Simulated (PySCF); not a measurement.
**Run report: C$_{4}$H$_{8}$BrClSi, NMR shielding calculation**

System: C$_{4}$H$_{8}$BrClSi.
Method: GIAO B97-2/pcSseg-1 NMR shielding, non-relativistic, IEF-PCM cyclohexane (PySCF 2.14.0).

The geometry comes from this level: GFN2-xTB. Figures and captions count atoms from 1; the log counts them from 0 in places.

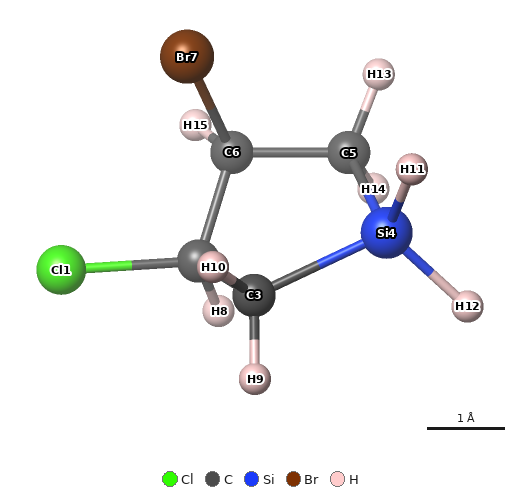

**Figure 1.** The input geometry (ball-and-stick view, seen at an oblique angle; atoms are numbered from 1 in the order of the input).

Results in brief:

```csv
quantity,value
outcome,converged
total energy,−3481.447945 hartree
HOMO,−7.66 eV
LUMO,−0.31 eV
dipole moment,3.43 D
"isotropic shielding, Cl",748.8 ppm
"isotropic shielding, C",109.1 to 168.3 ppm
"isotropic shielding, Si",389.1 ppm
"isotropic shielding, Br",2204.4 ppm
"isotropic shielding, H",26.9 to 30.5 ppm
hardware,"1 CPU thread, shared host"
wall time,36 s
peak memory,0.97 GiB
```

Remarks:

Spin–orbit coupling is left out, which matters for the heavy atoms.

Input:
```
{"job": {"xc": "B97-2", "basis": "pcSseg-1", "solvent": "cyclohexane", "kind": "nmr", "pop": true}, "charge": 0, "multiplicity": 1}
Cl    -0.720633    -2.024047     1.974536
C     -0.322104    -0.512471     1.092040
C     -1.394056    -0.136647     0.083539
Si    -0.489962     1.023978    -1.139029
C      1.228353     0.678712    -0.372846
C      1.018646    -0.621421     0.385108
Br     0.974479    -2.102043    -0.899095
H     -0.230306     0.260788     1.861505
H     -2.252733     0.305751     0.583416
H     -1.748098    -1.034274    -0.423366
H     -0.588217     0.566960    -2.521524
H     -0.863934     2.427093    -0.966085
H      2.038772     0.582922    -1.092436
H      1.518208     1.457653     0.334831
H      1.827170    -0.864965     1.077494
```

The first line tells a small driver script what to run in PySCF; the rest is the geometry in Å.

Command:
```bash
OMP_NUM_THREADS=1 python <driver script> task.json out
```

The program's output:
```
coarse grid: 60560 points
cycle   1  E = -3481.4019833328  dE = -5.056e-01  |g| = 7.094e-01  |ddm| = 3.623e+00
cycle   2  E = -3481.3976623784  dE =  4.321e-03  |g| = 4.957e-01  |ddm| = 7.923e-01
cycle   3  E = -3481.4418272919  dE = -4.416e-02  |g| = 1.602e-01  |ddm| = 5.241e-01
cycle   4  E = -3481.4476759438  dE = -5.849e-03  |g| = 3.855e-02  |ddm| = 1.497e-01
cycle   5  E = -3481.4479361947  dE = -2.603e-04  |g| = 1.124e-02  |ddm| = 4.392e-02
cycle   6  E = -3481.4479697337  dE = -3.354e-05  |g| = 2.329e-03  |ddm| = 1.454e-02
cycle   7  E = -3481.4479710070  dE = -1.273e-06  |g| = 4.524e-04  |ddm| = 3.125e-03
final grid: 124560 points
cycle   8  E = -3481.4479445968  dE = -1.083e-07  |g| = 4.879e-04  |ddm| = 2.790e-03
cycle   9  E = -3481.4479445830  dE =  1.377e-08  |g| = 5.549e-04  |ddm| = 1.218e-03
cycle  10  E = -3481.4479446546  dE = -7.161e-08  |g| = 7.419e-05  |ddm| = 6.164e-04
cycle  11  E = -3481.4479446559  dE = -1.271e-09  |g| = 1.498e-05  |ddm| = 8.968e-05
cycle  12  E = -3481.4479446559  dE = -4.275e-11  |g| = 5.463e-06  |ddm| = 2.187e-05
```

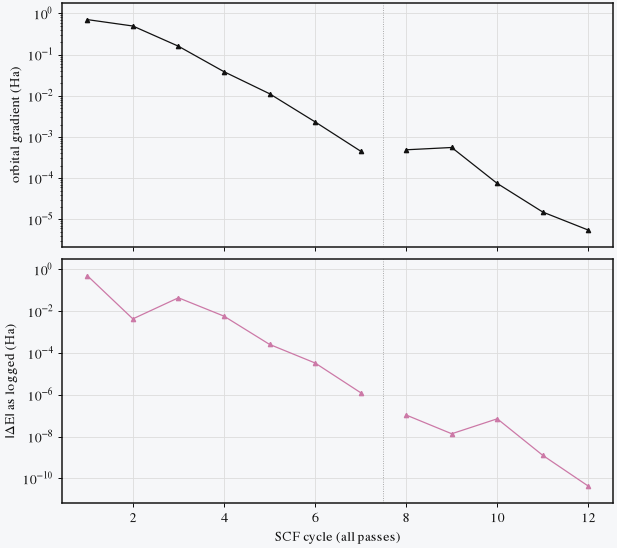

**Figure 2.** Convergence of the self-consistent field: orbital gradient and size of the energy change against the SCF cycle. The dotted line marks the change from a coarse to the final integration grid. The first 7 cycles use a coarse grid, the final grid takes over at cycle 8, and the field converges after 12 cycles in all.

```
converged SCF energy = -3481.4479446559

GIAO shielding tensors (ppm)
atom      isotropic    diamagn.    paramagn.     s11        s22        s33       span
  0 Cl     748.802    1146.698    -397.895    575.762    621.031   1049.615    473.853
  1 C      113.908     245.511    -131.603     80.233    112.131    149.360     69.127
  2 C      168.346     250.621     -82.274    143.237    164.630    197.172     53.935
  3 Si     389.116     878.086    -488.970    345.573    389.720    432.056     86.483
  4 C      164.425     250.784     -86.359    143.209    155.683    194.385     51.176
  5 C      109.051     247.489    -138.438     79.894    120.515    126.745     46.851
  6 Br    2204.372    3124.726    -920.354   1651.530   2012.714   2948.872   1297.343
  7 H       27.546      30.101      -2.555     22.435     28.027     32.177      9.741
  8 H       30.259      29.241       1.018     25.162     28.022     37.594     12.432
  9 H       29.989      29.477       0.512     26.222     29.108     34.637      8.415
 10 H       27.345      27.997      -0.652     23.404     25.494     33.138      9.734
 11 H       27.697      28.240      -0.543     23.992     24.787     34.314     10.322
 12 H       30.034      29.680       0.354     24.512     28.808     36.783     12.272
 13 H       30.510      30.201       0.309     25.495     26.517     39.519     14.024
 14 H       26.901      30.190      -3.289     22.920     24.424     33.359     10.439
```

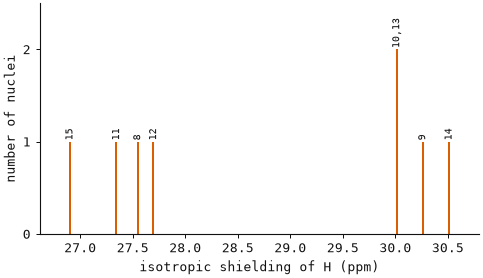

**Figure 3.** Isotropic shieldings of the hydrogen nuclei in this fixed geometry, labelled by atom number; shielding grows to the right, so chemical shift grows to the left. The least shielded is H15 (26.9 ppm), the most shielded H14 (30.5 ppm).

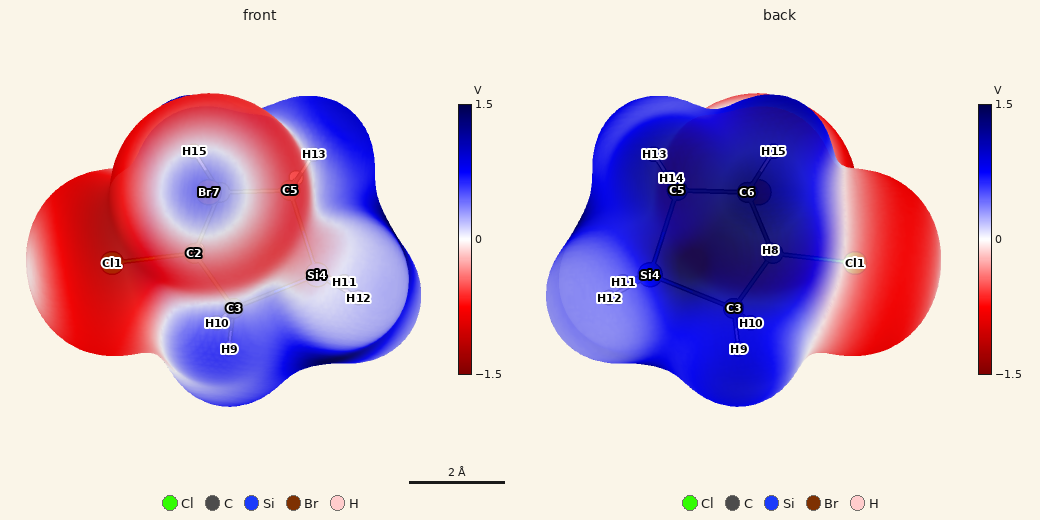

**Figure 4.** The molecular electrostatic potential painted on the density surface at 0.002 e/bohr³, seen face on and from behind; red is negative and blue positive.

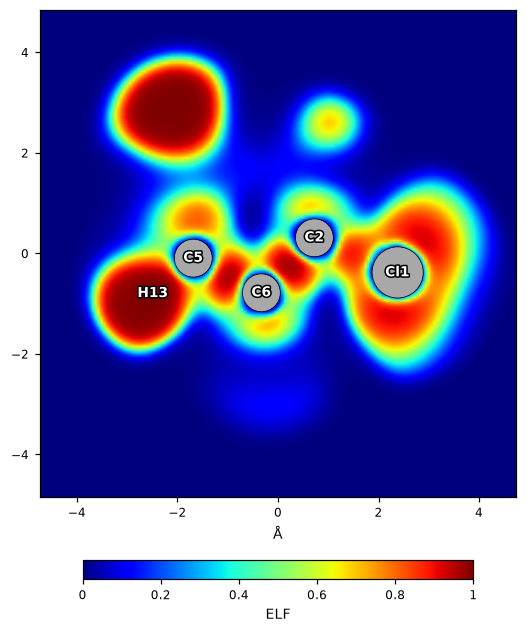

**Figure 5.** ELF on the plane of atoms C2, C6 and C5. Grey discs, where drawn, cover atomic cores. Atoms in the plane: Cl, C and H. C–C (1.52 Å): the ELF peaks at about 0.95 between the atoms (a covalent bond). C–H (1.09 Å): the ELF climbs to about 1 towards the hydrogen, as it does in any bond to H (a covalent bond by its length).

Hardware used: one thread of Arm Neoverse V2. The machine was shared with other jobs.
